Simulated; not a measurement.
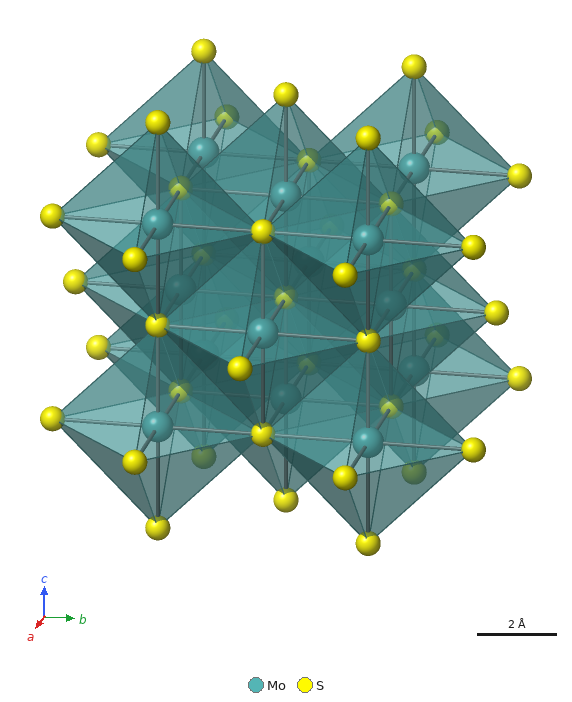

The structure as given in the input (polyhedral view of the cell 4 times as large as that of the calculation, set on its symmetry axes, seen at an oblique angle; polyhedra are completed across the faces of the cell). An atom can appear more than once, as a periodic image.

**Single-point calculation, with input and output: MoS**

The run: single-point calculation of MoS (Fm-3m, 2 atoms in the cell). Method and program: DFT r2SCAN+U, scalar-relativistic, plane waves, PAW, Ueff = 4.38 eV on Mo d, spin-polarised.

The structure was built on a prototype by a generator; it need not be a known phase. It belongs to a series of runs on one base structure; here: small parallel starting moments. Figures and captions count atoms from 1; the log counts them from 0 in places.

### The input
```yaml
crystal:
  lattice:
    - [0.0, 2.7339415185, 2.7339415185]
    - [2.7339415185, 0.0, 2.7339415185]
    - [2.7339415185, 2.7339415185, 0.0]
  atoms:
    - { symbol: Mo, position: [0.0, 0.0, 0.0], spin: 0.5 }
    - { symbol: S, position: [0.5, 0.5, 0.5] }
basis:
  ecutwfc: 500
kpoints:
  mp_grid: { grid: [14, 14, 14] }
hamiltonian:
  xc: r2scan
  hubbard: { sites: [{ species: Mo, l: d, u_eff: 4.38 }] }
scf:
  occupations: { method: gaussian, width: 0.1 }
output:
  forces: true
  stress: true
  eigenvalues: true
  populations: true
  write_density: true
  write_potential: true
  elf: true
  volumetric_format: npy
magnetization:
  spin_polarized: true
```

Command:
```bash
dft run input.yaml --threads 1 --pin off --max-ram 2560MiB --backend cpu --events-out ev --progress --plain --runs-dir out
```

### What the program printed
```
Mo: projections on atomic orbitals take those of the free atom [Ar 3d10] 4s2 4p6 4d5 5s1, of charge +0.00 (hamiltonian.pseudopotentials.projection_atoms); the dataset's partial waves leave at most 6.0e-6 of an orbital's norm unspanned inside its sphere
S: projections on atomic orbitals take those of the free atom [Ne] 3s2 3p4, of charge +0.00 (hamiltonian.pseudopotentials.projection_atoms); the dataset's partial waves leave at most 1.6e-7 of an orbital's norm unspanned inside its sphere
Engine: dft, x86_64-unknown-linux-gnu
Pseudopotentials: kind: paw
Pseudopotential: Mo, paw, valence charge 14, recommended cutoff 500 eV (meta_gga), Mo.paw
Pseudopotential: S, paw, valence charge 6, recommended cutoff 500 eV (meta_gga), S.paw
Functional definition: r2SCAN
  parameter k0 = 0.174
  parameter k1 = 0.065
  parameter a1 = 4.9479
  exchange = r2scan_x(k0 = k0, k1 = k1, a1 = a1)
  correlation = r2scan_c
Crystal: 2 atoms, lattice volume = 40.869 Å³
Basis set: ecut = 500 eV, 1037 PW (Γ), exchange–correlation on 120×120×120 points (64 copies of the dense FFT grid, shifted against one another)
Bands: 15, of which v1, the nominal top of the filled ones, is band 10 counted from 1 (9 counted from 0)
Symmetry: 48 space group operations
Space group: Fm-3m (ITA 225), of the structure as read, at distance tolerance 3.4e-5 Å
Magnetic group: BNS 225.116 (UNI 1618), of the structure as read, at distance tolerance 3.4e-5 Å
k-points: 104 of 2744
Non-local potential: Mo, projectors of the file, l = 0: 3, l = 1: 2, l = 2: 2, l = 3: 1
Non-local potential: S, projectors of the file, l = 0: 2, l = 1: 2, l = 2: 2
PAW form: soft (Blöchl's): semilocal exchange-correlation on the pseudo side does not see the compensation charge
PAW frozen core: Mo, regenerated for the run's functional (the file was generated under x = pbe(κ = 0.804, μ = 0.2195149727645171), c = pbe(β = 0.06672455060314922))
PAW frozen core: S, regenerated for the run's functional (the file was generated under x = pbe(κ = 0.804, μ = 0.2195149727645171), c = pbe(β = 0.06672455060314922))
PAW one-centre angular grid: Mo, 590 points (default); XC on 160 Gauss nodes
PAW one-centre angular grid: S, 302 points (default); XC on 160 Gauss nodes
Initial density: superposition of atomic densities (chi_scale 0.1, normalization cell)
Starting moments: Σ|m| = 0.5 μB on 1 of 2 sites
Initial wavefunctions: pseudopotential atomic-orbital guess
Functional: x = r2scan, c = r2scan; τ floored in thin density (d = 2e-4 eV/Å³)
SCF iter   1: F=—  HF=-5867.423082 eV  |F-HF|=—  |Δ(HF+E_count)|=         —  Δρ=4.78e-2 (↑2.78e-2 ↓4.78e-2)  dr2=3.54e0  dr2_τ=6.71e-2  dr2_m=1.28e-1  M=1.311 μB ∫|m|=1.311 μB  β_m=1.00  ethr=3.10e-3  ⟨swp⟩=5.0  Hψ=17015  notcnv=0
preconditioner: auto → Kerker (q_TF=auto, 2.422 Å⁻¹)  [metal: Δε(μ)=0.002 eV  Ē_g=8.624 eV  σ=0.100 eV  W_gap=0.01  n_scr=14 (ndim 8)  ℏωp=20.1 eV  f_vac=0.000  D(μ)=3.81/eV (n_scr^D=58)]
spin=Collinear: Kerker preconditioning applied to the charge; magnetization (m = ρ↑ − ρ↓) channel mixes plain (no charge-response kernel on spin).
SCF iter   2: F=—  HF=-5867.756125 eV  |F-HF|=—  |Δ(HF+E_count)|=   3.33e-1  Δρ=4.92e-2 (↑3.71e-2 ↓4.92e-2)  dr2=9.24e-1  dr2_τ=7.61e-2  dr2_m=5.23e-1  M=2.689 μB ∫|m|=2.689 μB  β_m=1.00  ethr=3.10e-3  ⟨swp⟩=2.6  Hψ=6798  notcnv=0  defer=82  κ⁻¹=1.0e0(r=1)
SCF iter   3: F=—  HF=-5868.972642 eV  |F-HF|=—  |Δ(HF+E_count)|=    1.22e0  Δρ=2.16e-2 (↑1.69e-2 ↓2.16e-2)  dr2=1.34e-1  dr2_τ=2.11e-2  dr2_m=1.14e-1  M=3.321 μB ∫|m|=3.325 μB  β_m=1.00  ethr=3.10e-3  ⟨swp⟩=2.4  Hψ=6252  notcnv=0  defer=82  κ⁻¹=4.7e-2(r=2)
SCF iter   4: F=—  HF=-5869.710521 eV  |F-HF|=—  |Δ(HF+E_count)|=   7.38e-1  Δρ=1.43e-2 (↑1.43e-2 ↓1.15e-2)  dr2=5.59e-2  dr2_τ=7.66e-3  dr2_m=4.63e-2  M=3.731 μB ∫|m|=3.743 μB  β_m=1.00  ethr=6.68e-4  ⟨swp⟩=2.8  Hψ=6489  notcnv=0  defer=113  κ⁻¹=6.9e-4(r=3)
SCF iter   5: F=—  HF=-5870.243075 eV  |F-HF|=—  |Δ(HF+E_count)|=   5.33e-1  Δρ=7.73e-3 (↑3.99e-3 ↓7.73e-3)  dr2=4.43e-2  dr2_τ=1.24e-3  dr2_m=8.25e-3  M=3.925 μB ∫|m|=3.961 μB  β_m=1.00  ethr=2.80e-4  ⟨swp⟩=2.5  Hψ=5959  notcnv=0  defer=114  κ⁻¹=1.6e-4(r=4)
SCF iter   6: F=—  HF=-5870.585082 eV  |F-HF|=—  |Δ(HF+E_count)|=   3.42e-1  Δρ=8.07e-3 (↑8.07e-3 ↓2.24e-3)  dr2=2.99e-2  dr2_τ=1.81e-3  dr2_m=7.19e-3  M=3.999 μB ∫|m|=4.105 μB  β_m=1.20  ethr=2.21e-4  ⟨swp⟩=2.0  Hψ=5733  notcnv=0  defer=118
Mixer restart at iter 6: flushing history
spin-set hold released at iteration 6 (site moments contracting): the magnetisation degrees of freedom join the quasi-Newton model from the next iteration; the mixer history was flushed
SCF iter   7: F=—  HF=-5870.772555 eV  |F-HF|=—  |Δ(HF+E_count)|=   1.87e-1  Δρ=4.04e-3 (↑4.04e-3 ↓2.97e-3)  dr2=2.24e-2  dr2_τ=1.21e-4  dr2_m=4.39e-4  M=4.000 μB ∫|m|=4.173 μB  β_m=1.20  ethr=1.49e-4  ⟨swp⟩=1.5  Hψ=4693  notcnv=0  defer=119  κ⁻¹=1.0e0(r=1)
SCF iter   8: F=—  HF=-5870.992001 eV  |F-HF|=—  |Δ(HF+E_count)|=   2.19e-1  Δρ=1.96e-3 (↑1.96e-3 ↓1.49e-3)  dr2=4.34e-3  dr2_τ=8.64e-5  dr2_m=3.06e-4  M=4.000 μB ∫|m|=4.292 μB  β_m=1.20  ethr=1.12e-4  ⟨swp⟩=2.6  Hψ=5909  notcnv=0  defer=119  κ⁻¹=4.5e-2(r=2)
SCF iter   9: F=—  HF=-5870.996170 eV  |F-HF|=—  |Δ(HF+E_count)|=   4.17e-3  Δρ=1.12e-3 (↑9.46e-4 ↓1.12e-3)  dr2=1.83e-3  dr2_τ=1.62e-5  dr2_m=3.08e-5  M=4.000 μB ∫|m|=4.306 μB  β_m=1.20  ethr=2.17e-5  ⟨swp⟩=1.9  Hψ=3833  notcnv=0  defer=119  κ⁻¹=6.1e-3(r=3)
SCF iter  10: F=—  HF=-5870.996756 eV  |F-HF|=—  |Δ(HF+E_count)|=   5.86e-4  Δρ=6.40e-4 (↑6.40e-4 ↓5.55e-4)  dr2=6.13e-4  dr2_τ=7.99e-6  dr2_m=8.91e-6  M=4.000 μB ∫|m|=4.303 μB  β_m=1.20  ethr=9.15e-6  ⟨swp⟩=1.4  Hψ=3454  notcnv=0  defer=119  κ⁻¹=1.6e-3(r=4)
SCF iter  11: F=—  HF=-5870.996912 eV  |F-HF|=—  |Δ(HF+E_count)|=   1.56e-4  Δρ=2.22e-4 (↑2.07e-4 ↓2.22e-4)  dr2=6.33e-5  dr2_τ=1.40e-6  dr2_m=1.40e-6  M=4.000 μB ∫|m|=4.306 μB  β_m=1.20  ethr=3.06e-6  ⟨swp⟩=2.3  Hψ=4347  notcnv=0  defer=119  κ⁻¹=1.0e-4(r=5)
SCF iter  12: F=—  HF=-5870.996944 eV  |F-HF|=—  |Δ(HF+E_count)|=   3.23e-5  Δρ=1.30e-4 (↑1.30e-4 ↓1.28e-4)  dr2=2.28e-5  dr2_τ=5.02e-7  dr2_m=6.00e-7  M=4.000 μB ∫|m|=4.307 μB  β_m=1.20  ethr=3.16e-7  ⟨swp⟩=2.3  Hψ=4601  notcnv=0  defer=119  κ⁻¹=4.1e-5(r=6)
SCF iter  13: F=—  HF=-5870.996966 eV  |F-HF|=—  |Δ(HF+E_count)|=   2.23e-5  Δρ=5.46e-5 (↑5.10e-5 ↓5.46e-5)  dr2=2.81e-6  dr2_τ=1.02e-7  dr2_m=9.04e-8  M=4.000 μB ∫|m|=4.307 μB  β_m=1.20  ethr=1.14e-7  ⟨swp⟩=2.1  Hψ=4740  notcnv=0  defer=119  κ⁻¹=1.4e-5(r=7)
SCF iter  14: F=—  HF=-5870.996970 eV  |F-HF|=—  |Δ(HF+E_count)|=   3.97e-6  Δρ=3.43e-5 (↑3.20e-5 ↓3.43e-5)  dr2=9.74e-7  dr2_τ=2.34e-8  dr2_m=2.27e-9  M=4.000 μB ∫|m|=4.306 μB  β_m=1.20  ethr=1.41e-8  ⟨swp⟩=2.7  Hψ=4619  notcnv=0  defer=119  κ⁻¹=1.4e-6(r=8)
SCF iter  15: F=—  HF=-5870.996971 eV  |F-HF|=—  |Δ(HF+E_count)|=   6.55e-7  Δρ=1.36e-5 (↑1.36e-5 ↓1.09e-5)  dr2=1.33e-7  dr2_τ=5.33e-9  dr2_m=4.08e-9  M=4.000 μB ∫|m|=4.306 μB  β_m=1.20  ethr=4.87e-9  ⟨swp⟩=2.2  Hψ=4598  notcnv=0  defer=119  κ⁻¹=6.3e-7(r=8)
SCF iter  16: F=-5870.996971 eV  HF=-5870.996971 eV  |F-HF|=2.30e-8  |Δ(HF+E_count)|=   7.14e-8  Δρ=4.56e-6 (↑4.06e-6 ↓4.56e-6)  dr2=1.98e-8  dr2_τ=5.53e-10  dr2_m=2.82e-10  M=4.000 μB ∫|m|=4.306 μB  ethr=5.00e-10  ⟨swp⟩=10.2  Hψ=20156  notcnv=0
SCF 1 converged in 16 iterations: F = -5870.996971 eV  dr2 = 1.98e-8
  greatest PAW one-centre occupation: 1.002 electrons in one spin orbital (limit 2), on the Mo atom at site 0 (counted from 0), in its partial waves of l = 1
```

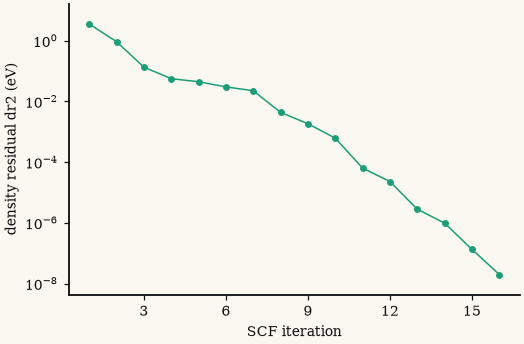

Convergence of the self-consistent field: density residual dr2 against the SCF iteration. The residual falls at every step.

```
this state was not tested for a lower state beside it, because the mixer in use, unlike msr1, does not test its closes by its own steps (another_mixer; see scf.mixing.algorithm and scf.lower_state_search)
SCF converged after 16 iterations
Magnetization: 4.0000 μB (12.0000 up, 8.0000 down)
Absolute magnetization: 4.3061 μB (∫|ρ↑−ρ↓|, with the PAW one-centre terms)
Spin contamination: 0.1272 ħ² per cell (⟨S²⟩ above its minimum at these occupations)
Per-site moments (μB) at R_I (Å): [(3.25111141098613, 1.12775087638125), (-0.13080252002446782, 1.12775087638125)]
Free energy (F): -5870.996971 eV
Harris-Foulkes:  -5870.996971 eV  (|F-HF|=2.30e-8)
Internal energy: -5870.994743 eV  (E = F + TS)
E sigma→0 (E₀):  -5870.995857 eV
Entropy (-TS):   -0.002228 eV (-1.114 meV/atom)
Fermi energy:    11.330749 eV
--- Per-component energies (eV) ---
  E_band       = -180.959523
  E_kinetic    = 548.154934
  E_local      = -1296.184219  (includes V_loc(G=0)·N_el)
  E_nonlocal   = 177.048809
  E_hartree    = 439.387452
  E_xc         = -269.416354
  E_vxc        = -349.680390  (∫ρ·V_xc dr)
  E_hubbard    = 1.638946  (on-site DFT+U / exact-exchange correction)
  E_vhub       = -7.283540  (the Hubbard potential's part of the band-sum identity)
  E_paw        = -3829.620792  (= ΣΔE_a)
  E_vpaw       = -153.528439  (= ΣTr[D̂ρ^β])
  E_aug_tail   = 0.000003  (compensation charges beyond the density's cutoff)
  E_vtau       = 21.735704  (kinetic-family band-sum trace: ∫τ·v_τ [+ j·A + Jᵃ·Aᵃ] dr)
  E_ewald      = -1641.672553
  E_core_change = -0.330970  (= ΣΔE_core)
  E_smearing   = -0.002228  (= −TS)
  E_closure    = 0.000000  (closes the sum)
  Σ components = -5870.996971   (vs F -5870.996971, Δ=0.00e0)
--- Forces (eV/Å), atoms counted from 1 ---
  atom   1  Mo    -0.00000000    -0.00000000     0.00000000
  atom   2  S      0.00000000    -0.00000000    -0.00000000
  max |Σ_I F_I| component: 7.10e-30 eV/Å
--- Stress (GPa, compression-positive) ---
       -0.001173      -0.000000      -0.000000
        0.000000      -0.001173      -0.000000
        0.000000      -0.000000      -0.001173
  P = ⅓ Tr σ = -0.0012 GPa (-0.012 kbar)
--- Band table (eV; the first three rows and the last of 208) ---
  k-point 0 ↑: bands = ["-52.5847", "-26.1581", "-26.1581", "-26.1581", "-3.4868", "6.7020", "6.7020", "6.7020", "8.4203", "8.4203", "8.9292", "8.9292", "8.9292", "12.8284", "20.4193"]
  k-point 1 ↑: bands = ["-52.5846", "-26.1611", "-26.1585", "-26.1585", "-3.4399", "6.5759", "6.7100", "6.7100", "7.9567", "7.9567", "8.7766", "9.5096", "9.5096", "13.1649", "20.2695"]
  k-point 2 ↑: bands = ["-52.5843", "-26.1694", "-26.1595", "-26.1595", "-3.3048", "6.1753", "6.6529", "6.6529", "7.5373", "7.5373", "8.5532", "10.3493", "10.3493", "13.9432", "19.6843"]
  k-point 103 ↓: bands = ["-49.6470", "-22.8262", "-22.8192", "-22.8084", "-2.3668", "6.5820", "6.9423", "7.0162", "14.4962", "15.0120", "15.4771", "15.6082", "16.7759", "18.7401", "20.1544"]
Occupation matrices written to [file]
--- Löwdin populations: 2 sites ---
  site symbol       q [e]    m [muB]
     0     Mo     13.3316     4.1834
     1      S      6.5810    -0.2314
  spilling = 0.004367 (of n_electrons = 20.000000)
```

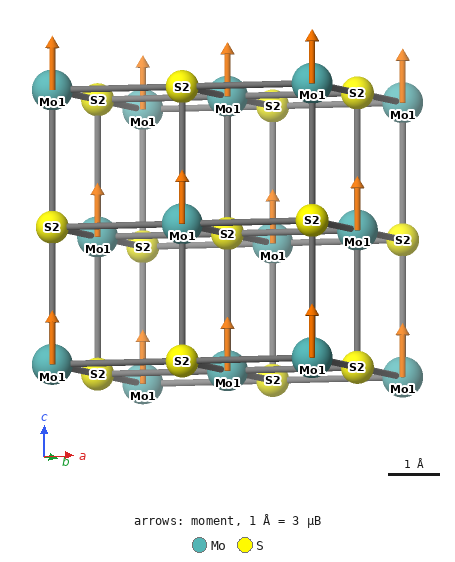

Magnetic moments of the sites as orange arrows (ball-and-stick view of the cell 4 times as large as that of the calculation, set on its symmetry axes, seen at an oblique angle; atoms are numbered from 1 in the order of the input); small moments hardly show. The run is collinear, so the axis drawn is arbitrary. Site moments: Mo1 (3.25 μB); S2 (−0.13 μB). They are counted near the atoms and needn't add up to the moment of the cell.

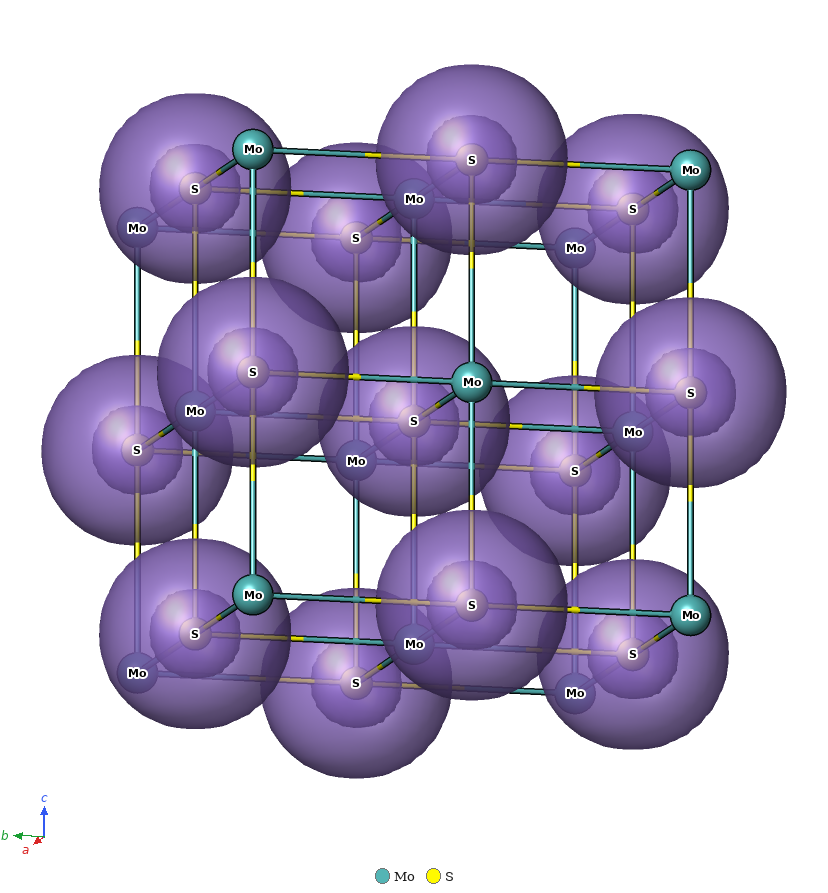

Isosurface of the ELF at 0.7 (purple), seen at an oblique angle. Only the valence region is drawn (cores and ρ < 0.01 e/Å³ removed). Sticks mark near contacts. The outline is the cell set on symmetry axes. Values along the shortest contacts: Mo–S (2.73 Å): the ELF peaks at about 0.85 in the valence shell of S, 0.8 Å from its nucleus, and drops to about 0.15 between the two atoms. The fields are those of the smooth PAW valence density.

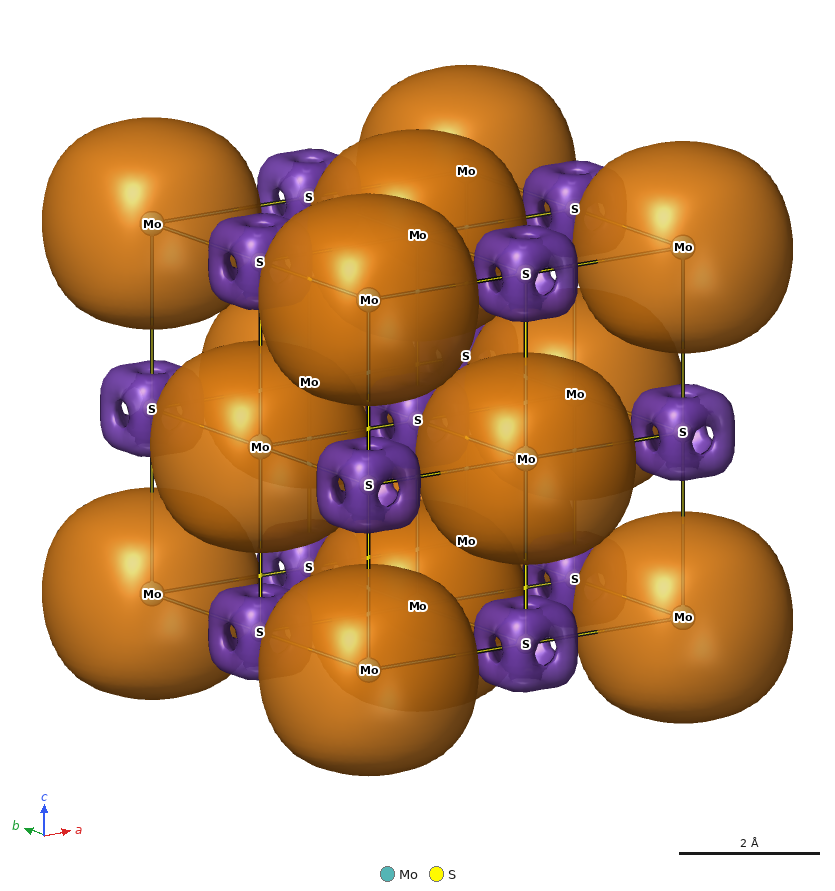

Isosurfaces of the magnetisation density (up minus down) at +0.04 (orange) and −0.04 e/Å³ (purple), seen at an oblique angle. Sticks mark near contacts. The outline is the cell set on symmetry axes. The cell of the calculation (2 atoms) carries 4.0 μB net.

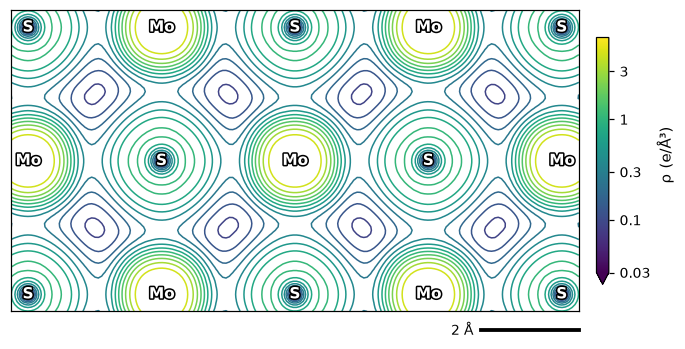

Valence pseudo-density on the (001) plane of the conventional cell. Atoms in the plane: Mo and S. Mo–S (2.73 Å): ρ is about 0.3 e/Å³ halfway. Away from the nuclei the density in this plane falls to 0.08 e/Å³ at its lowest.

### Summary

| quantity | value |
| --- | --- |
| outcome | converged |
| space group (tolerance 0.01 Å) | Fm-3m (225) |
| electrons treated | 20 |
| free energy | −5870.9970 eV |
| Fermi energy | 11.331 eV |
| gap on the k-point mesh | none (metallic) |
| net moment of the cell | 4.00 μB |
| integrated absolute moment | 4.31 μB |
| pressure | 0.00 GPa |
| largest force (length of the vector) | under 0.001 eV/Å |
| hardware | 1 thread of Intel Xeon @ 2.50GHz (Skylake/Cascade Lake), 189 GiB of memory available, shared host |
| wall time | 61 s |
| peak memory | 0.6 GiB |

### Remarks

The electronic state found may not be the lowest one. Warnings of the run: the state was not tested for a lower one.
